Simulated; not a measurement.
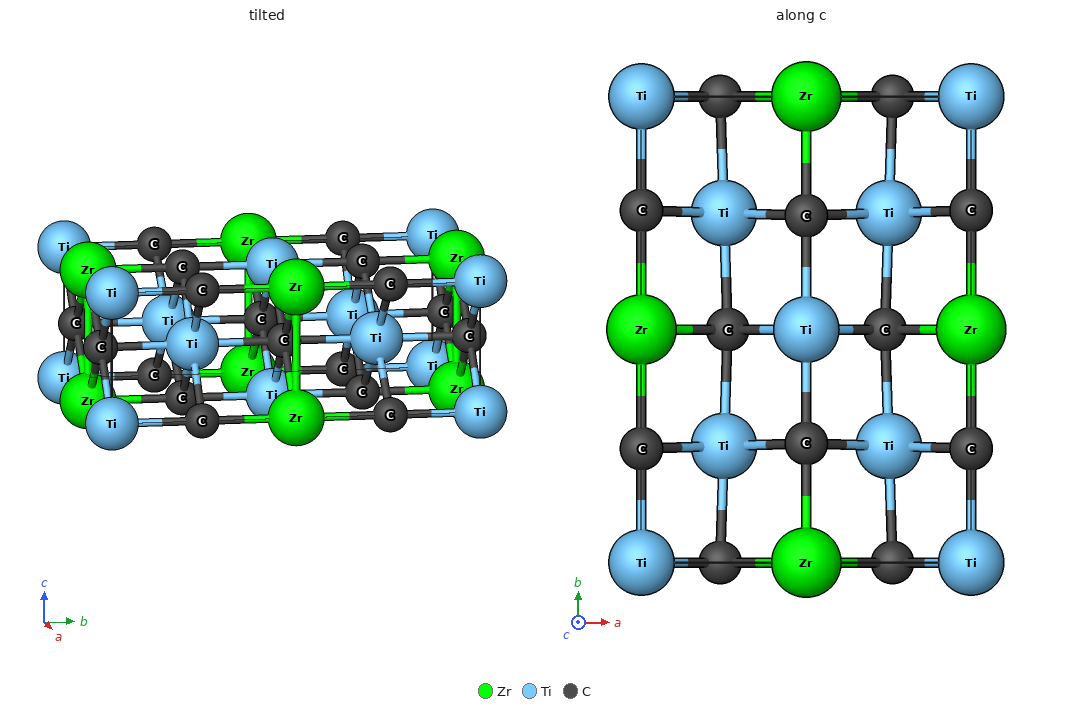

The crystal in a ball-and-stick representation, seen slightly off an axis and along the c axis. Atoms at the boundary of the conventional unit cell (the box) are drawn once for each face, edge or corner they touch.

ZrTi3C4, space group Cmmm (No. 65), a = 6.273 Å, b = 8.867 Å, c = 3.143 Å, α = 90.00°, β = 90.00°, γ = 90.00°. It goes back to a structure type filled with these elements by a generator (whether the compound takes this form wasn't checked). Earlier steps of the study, as a rule a relaxation of our own, may have changed the cell and positions, so they can lie some per cent off the listed ones. It was the input of a calculation with the program.

This one geometry was computed with an electronic-structure code (DFT, plane waves, PAW) at three levels of theory: PBE, r2SCAN and PBEsol.

> Which level gives the highest pressure at this volume, and what does that say about its equilibrium volume?

Highest: PBE (0.0 GPa), which points to the largest equilibrium volume. Lowest, with the smallest volume: PBEsol (-6.6 GPa). Levels within 0.5 GPa of each other can't be told apart.

> How does the band gap change with the level of theory?

All levels give a metal.

> Collect the results in a table.

| level | cutoff (eV) | k-mesh of the run's cell | gap (eV) | pressure (GPa) |
| --- | --- | --- | --- | --- |
| PBE | 420 | 8×8×12 | metal | 0.0 |
| r2SCAN | 500 | 8×8×12 | metal | -0.6 |
| PBEsol | 420 | 8×8×12 | metal | -6.6 |

Gaps are taken on the k-mesh, the band path or extra points of each run.

Wall-clock times with 8 atoms in the input: PBE single point, 2.8 min; PBEsol single point, 2.8 min; r2SCAN single point, 4.5 min. They ran on one thread of Arm Neoverse V1. Launch command: `dft run input.yaml --threads 1 --pin off --max-ram 2560MiB --backend cpu --events-out ev --progress --plain --runs-dir out`. This isn't a like-for-like benchmark. The hosts were shared with other jobs. The program was a development build.
